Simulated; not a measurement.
## Geometry relaxation, with input and output: C₂HCl₂Si (charge +1)

System: C₂HCl₂Si, charge +1.
Method: HF/STO-3G, UHF.

The geometry was optimised with HF/STO-3G. Figures and captions count atoms from 1; the log counts them from 0 in places.

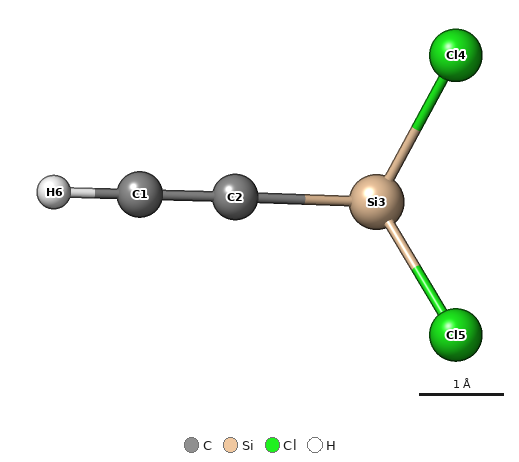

**Figure 1.** The starting structure (ball-and-stick view, seen on its broad side; atoms are numbered from 1 in the order of the input).

The input
```yaml
crystal:
  periodic: [false, false, false]
  atoms:
    - {symbol: C, position_ang: [1.306043, 0.476087, 1.095035]}
    - {symbol: C, position_ang: [0.561607, 0.069105, 0.268422]}
    - {symbol: Si, position_ang: [-0.459945, -0.605278, -1.042135]}
    - {symbol: Cl, position_ang: [-1.925915, -1.823993, -0.185859]}
    - {symbol: Cl, position_ang: [-1.412336, 0.973631, -2.025773]}
    - {symbol: H, position_ang: [1.972546, 0.846448, 1.844210]}
basis:
  gaussian: {orbitals: STO-3G}
total_charge: 1
magnetization: {spin_polarized: true}
hamiltonian: {xc: hf}
relax: {}
```

Run on 1 thread of Arm Neoverse V2, 112 GiB of memory available, shared host.

Run as:
```bash
dft run job.yaml --threads 1 --pin off --max-ram 3480MiB --events-out events.jsonl --progress --plain --runs-dir runs
```

Log
```
The last accepted step is kept in runs//last_step.txt (removed where the run ends without a failure and the disk answers)
Functional definition: HF
  name "HF"
  exchange = exact_x
  correlation = 0
490 factors; integrals over basis functions are off by at most 7.2e-6 eV
mean field evaluation 1: about -34550.0885 eV, gradient 2.2e1 eV
mean field evaluation 2: about -34550.0882 eV, gradient 2.2e1 eV
mean field evaluation 4: about -34555.0162 eV, gradient 2.4e0 eV
mean field evaluation 8: about -34555.0636 eV, gradient 1.2e-2 eV
mean field evaluation 16: about -34555.0639 eV, gradient 8.4e-3 eV
mean field evaluation 32: about -34555.0640 eV, gradient 2.5e-7 eV
mean field evaluation 64: about -34555.0089 eV, gradient 6.9e-1 eV
mean field evaluation 96: about -34552.2630 eV, gradient 5.3e0 eV
mean field -34555.06398129 eV, -1269.8751790488 hartree, gradient 3.7e-7 eV, S^2 0.026433; 4 other end points of the search recorded, 0 dependent functions left out
the calculation of the forces begins
reference -34555.06398129 eV, -1269.8751790488 hartree; 30, 30 occupied and 8, 8 virtual orbitals, 490 factors
relax step   1: F+E_penalty+E_count = -34555.06398129 eV  Δ(F+E_penalty+E_count) = +0.000e0 eV  max|allowed force component| = 2.980e0 eV/Å  Δτ_max = 0.0000 Å  (268 SCF iters, accepted)
these checks for a lower state are left out or cut short: starts, cluster_reference, orbital_swaps, neighbouring_geometries, increment
490 factors; integrals over basis functions are off by at most 6.9e-6 eV
mean field evaluation 128: about -34555.8422 eV, gradient 7.6e-2 eV
mean field -34555.84248480 eV, -1269.9037885252 hartree, gradient 3.8e-7 eV, S^2 0.000000; 0 other end points of the search recorded, 0 dependent functions left out
the calculation of the forces begins
reference -34555.84248480 eV, -1269.9037885252 hartree; 30, 30 occupied and 8, 8 virtual orbitals, 490 factors
relax step   2: F+E_penalty+E_count = -34555.84248480 eV  Δ(F+E_penalty+E_count) = -7.785e-1 eV  max|allowed force component| = 1.920e0 eV/Å  Δτ_max = 0.1946 Å  (136 SCF iters, accepted)
these checks for a lower state are left out or cut short: starts, cluster_reference, orbital_swaps, neighbouring_geometries, increment
490 factors; integrals over basis functions are off by at most 6.9e-6 eV
mean field evaluation 160: about -34556.1752 eV, gradient 1.1e-5 eV
mean field -34556.17521807 eV, -1269.9160162472 hartree, gradient 3.9e-6 eV, S^2 0.000000; 0 other end points of the search recorded, 0 dependent functions left out
the calculation of the forces begins
reference -34556.17521807 eV, -1269.9160162472 hartree; 30, 30 occupied and 8, 8 virtual orbitals, 490 factors
relax step   3: F+E_penalty+E_count = -34556.17521807 eV  Δ(F+E_penalty+E_count) = -3.327e-1 eV  max|allowed force component| = 1.016e0 eV/Å  Δτ_max = 0.2000 Å  (42 SCF iters, accepted)
these checks for a lower state are left out or cut short: starts, cluster_reference, orbital_swaps, neighbouring_geometries, increment
490 factors; integrals over basis functions are off by at most 7.2e-6 eV
mean field -34556.31079308 eV, -1269.9209985368 hartree, gradient 7.6e-6 eV, S^2 0.000000; 0 other end points of the search recorded, 0 dependent functions left out
the calculation of the forces begins
reference -34556.31079308 eV, -1269.9209985368 hartree; 30, 30 occupied and 8, 8 virtual orbitals, 490 factors
relax step   4: F+E_penalty+E_count = -34556.31079308 eV  Δ(F+E_penalty+E_count) = -1.356e-1 eV  max|allowed force component| = 1.876e0 eV/Å  Δτ_max = 0.1820 Å  (36 SCF iters, accepted)
these checks for a lower state are left out or cut short: starts, cluster_reference, orbital_swaps, neighbouring_geometries, increment
490 factors; integrals over basis functions are off by at most 7.1e-6 eV
mean field -34556.33477612 eV, -1269.9218798974 hartree, gradient 1.1e-5 eV, S^2 0.000000; 0 other end points of the search recorded, 0 dependent functions left out
the calculation of the forces begins
reference -34556.33477612 eV, -1269.9218798974 hartree; 30, 30 occupied and 8, 8 virtual orbitals, 490 factors
relax step   5: F+E_penalty+E_count = -34556.33477612 eV  Δ(F+E_penalty+E_count) = -2.398e-2 eV  max|allowed force component| = 3.037e-1 eV/Å  Δτ_max = 0.0404 Å  (34 SCF iters, accepted)
these checks for a lower state are left out or cut short: starts, cluster_reference, orbital_swaps, neighbouring_geometries, increment
490 factors; integrals over basis functions are off by at most 7.1e-6 eV
mean field -34556.33536830 eV, -1269.9219016597 hartree, gradient 8.3e-6 eV, S^2 0.000000; 0 other end points of the search recorded, 0 dependent functions left out
the calculation of the forces begins
reference -34556.33536830 eV, -1269.9219016597 hartree; 30, 30 occupied and 8, 8 virtual orbitals, 490 factors
relax step   6: F+E_penalty+E_count = -34556.33536830 eV  Δ(F+E_penalty+E_count) = -5.922e-4 eV  max|allowed force component| = 1.565e-2 eV/Å  Δτ_max = 0.0075 Å  (34 SCF iters, accepted)
these checks for a lower state are left out or cut short: starts, cluster_reference, orbital_swaps, neighbouring_geometries, increment
490 factors; integrals over basis functions are off by at most 7.1e-6 eV
mean field evaluation 192: about -34556.3354 eV, gradient 3.3e-5 eV
mean field -34556.33538451 eV, -1269.9219022554 hartree, gradient 8.4e-6 eV, S^2 0.000000; 0 other end points of the search recorded, 0 dependent functions left out
the calculation of the forces begins
reference -34556.33538451 eV, -1269.9219022554 hartree; 30, 30 occupied and 8, 8 virtual orbitals, 490 factors
relax step   7: F+E_penalty+E_count = -34556.33538451 eV  Δ(F+E_penalty+E_count) = -1.621e-5 eV  max|allowed force component| = 3.991e-3 eV/Å  Δτ_max = 0.0024 Å  (37 SCF iters, accepted)
490 factors; integrals over basis functions are off by at most 7.1e-6 eV
mean field evaluation 224: about -34556.3343 eV, gradient 4.3e-2 eV
```

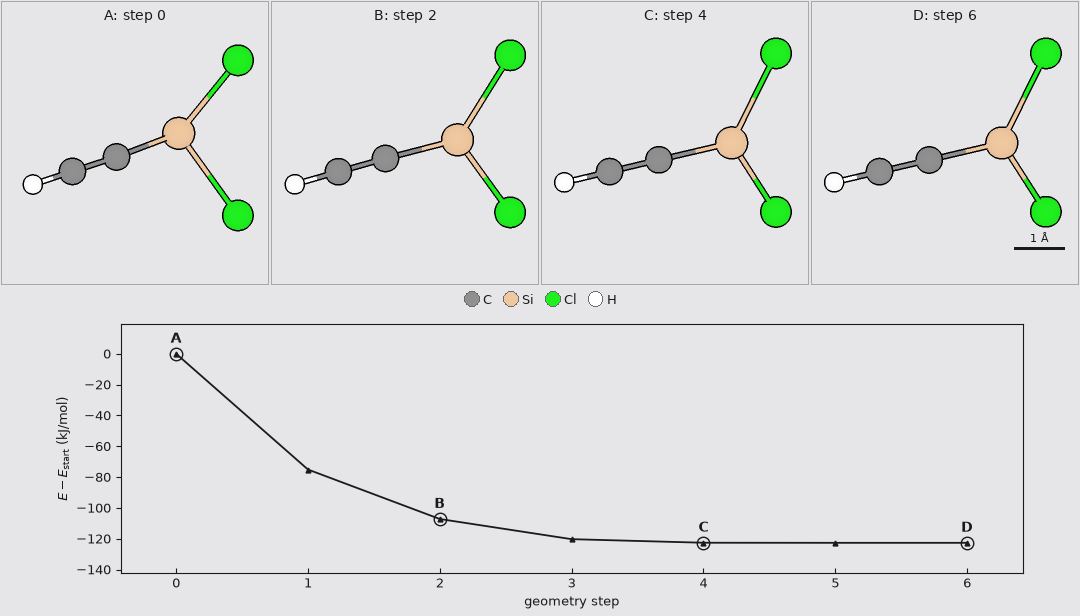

**Figure 2.** Frames of the relaxation (ball-and-stick view, seen at a tilt) above the curves, on which the letters mark them (the first geometry is step 0 here and step 1 in the log).

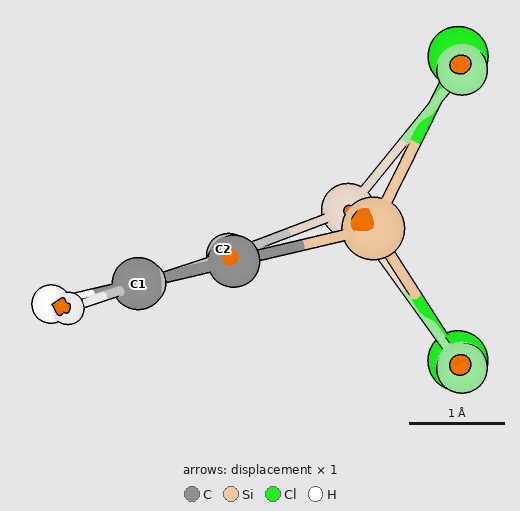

**Figure 3.** Start (faint) and end (solid) with the displacements as orange arrows, at true length (ball-and-stick view, seen at a tilt). The two geometries are laid on each other by the best rigid fit. The atom that moves furthest after the best rigid fit is Si3 (0.58 Å). By element the largest moves are Si 0.58 Å, Cl 0.29 Å, H 0.21 Å, C 0.17 Å. Among the contacts that change: Si3–Cl4 2.090 → 2.025 Å, C2–Si3 1.793 → 1.735 Å, C1–H6 1.069 → 1.084 Å. Among the angles that change: C2–Si3–Cl4 108.6° → 121.4°, Cl4–Si3–Cl5 108.3° → 117.3°, C1–C2–Si3 175.7° → 180.0°. The energy falls by 122.7 kJ/mol in 6 geometry steps. Largest force component: 3 eV/Å at the start, 0.004 eV/Å at the end. (Atoms are counted from 1 in the order of the input.)

```
mean field -34556.33538451 eV, -1269.9219022554 hartree, gradient 8.4e-6 eV, S^2 0.000000; 1 other end points of the search recorded, 0 dependent functions left out
the calculation of the forces begins
reference -34556.33538451 eV, -1269.9219022554 hartree; 30, 30 occupied and 8, 8 virtual orbitals, 490 factors
Total energy: -34556.33538451 eV, -1269.9219022554 hartree
Atom 0 at     1.364162     0.479282     1.116116 Å, force     0.003991     0.001811     0.003868 eV/Å
Atom 1 at     0.483824     0.161316     0.386915 Å, force    -0.001522    -0.000824    -0.001678 eV/Å
Atom 2 at    -0.803348    -0.303401    -0.678984 Å, force    -0.000360     0.000502     0.000662 eV/Å
Atom 3 at    -1.847466    -2.013315    -0.387087 Å, force    -0.000209    -0.000921     0.000015 eV/Å
Atom 4 at    -1.323229     0.842387    -2.265201 Å, force     0.000034     0.000401    -0.000855 eV/Å
Atom 5 at     2.168058     0.769732     1.782141 Å, force    -0.001934    -0.000969    -0.002013 eV/Å
Dipole moment:     0.701475     0.253055     0.580576 e Å
```

Trajectory as extended XYZ (Å, eV, eV/Å), 7 frames, from step=1 to step=7
```
6
Properties=species:S:1:pos:R:3:forces:R:3 step=1 energy=-34555.06398
C     1.3060    0.4761    1.0950   -0.0366   0.0083   0.0024
C     0.5616    0.0691    0.2684    0.1630  -1.3792  -2.0515
Si   -0.4599   -0.6053   -1.0421   -2.3091   2.3841   2.9805
Cl   -1.9259   -1.8240   -0.1859    1.0349  -0.1407  -1.0505
Cl   -1.4123    0.9736   -2.0258    0.8496  -1.1503  -0.3865
H     1.9725    0.8464    1.8442    0.2982   0.2778   0.5056
6
Properties=species:S:1:pos:R:3:forces:R:3 step=2 energy=-34555.84249
C     1.3418    0.4673    1.0917   -0.3492  -0.0858  -0.2279
C     0.5873    0.0643    0.2683    0.2260  -0.6418  -0.9128
Si   -0.5830   -0.5073   -0.9275   -0.8079   1.4113   1.9204
Cl   -1.9128   -1.8951   -0.2298    0.4138  -0.1962  -0.5788
Cl   -1.3892    0.9568   -2.1054    0.3486  -0.5514  -0.3451
H     1.9979    0.8499    1.8566    0.1688   0.0638   0.1442
6
Properties=species:S:1:pos:R:3:forces:R:3 step=3 energy=-34556.17522
C     1.3841    0.4830    1.1274    0.2358   0.1238   0.2540
C     0.5696    0.1136    0.3384   -0.0257  -0.2353  -0.3650
Si   -0.6908   -0.4014   -0.7965   -0.2854   0.7208   1.0164
Cl   -1.9377   -1.9628   -0.3609    0.5188   0.1699  -0.1961
Cl   -1.4176    0.8701   -2.2240    0.4201  -0.3677   0.1575
H     2.1344    0.8334    1.8696   -0.8636  -0.4115  -0.8668
6
Properties=species:S:1:pos:R:3:forces:R:3 step=4 energy=-34556.31079
C     1.3625    0.4728    1.1058    1.8295   0.6974   1.5711
C     0.5222    0.1389    0.3635   -1.8757  -0.6338  -1.4872
Si   -0.7928   -0.3059   -0.6798   -0.0661  -0.0886  -0.1532
Cl   -1.8559   -2.0074   -0.3753    0.0710   0.1187  -0.0118
Cl   -1.3308    0.8529   -2.2565    0.0361  -0.0716   0.1133
H     2.1368    0.7847    1.7962    0.0053  -0.0221  -0.0321
6
Properties=species:S:1:pos:R:3:forces:R:3 step=5 energy=-34556.33478
C     1.3633    0.4788    1.1152    0.3037   0.0962   0.2310
C     0.4909    0.1567    0.3818   -0.2692  -0.0812  -0.1986
Si   -0.8005   -0.3059   -0.6820    0.0014   0.0034   0.0056
Cl   -1.8502   -2.0127   -0.3836    0.0184   0.0272  -0.0109
Cl   -1.3254    0.8460   -2.2636    0.0090  -0.0243   0.0230
H     2.1638    0.7731    1.7861   -0.0633  -0.0213  -0.0500
6
Properties=species:S:1:pos:R:3:forces:R:3 step=6 energy=-34556.33537
C     1.3645    0.4793    1.1163   -0.0129  -0.0079  -0.0157
C     0.4856    0.1602    0.3857   -0.0084   0.0011  -0.0007
Si   -0.8029   -0.3041   -0.6798    0.0129   0.0056   0.0121
Cl   -1.8483   -2.0131   -0.3865    0.0018   0.0015  -0.0015
Cl   -1.3239    0.8430   -2.2649    0.0010  -0.0024   0.0010
H     2.1671    0.7706    1.7831    0.0055   0.0021   0.0047
6
Properties=species:S:1:pos:R:3:forces:R:3 step=7 energy=-34556.33538
C     1.3642    0.4793    1.1161    0.0040   0.0018   0.0039
C     0.4838    0.1613    0.3869   -0.0015  -0.0008  -0.0017
Si   -0.8033   -0.3034   -0.6790   -0.0004   0.0005   0.0007
Cl   -1.8475   -2.0133   -0.3871   -0.0002  -0.0009   0.0000
Cl   -1.3232    0.8424   -2.2652    0.0000   0.0004  -0.0009
H     2.1681    0.7697    1.7821   -0.0019  -0.0010  -0.0020
```

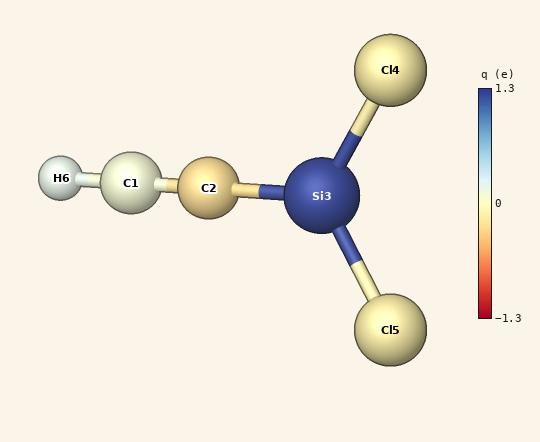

**Figure 4.** Mulliken charges, as the colour of each atom (ball-and-stick view, seen at a tilt; atoms are numbered from 1 in the order of the input; Mulliken charges depend strongly on the basis). By element: C −0.27 to +0.09, Si +1.22, Cl −0.12 and H +0.20 e.

Key numbers

| quantity | value |
| --- | --- |
| outcome | converged |
| total energy | −1269.921902 hartree |
| basis functions | 38 |
| largest force | 0.006 eV/Å |
| SCF solution under orbital rotations | stable |
| wall time | 10 s |
| peak memory | 0.11 GiB |
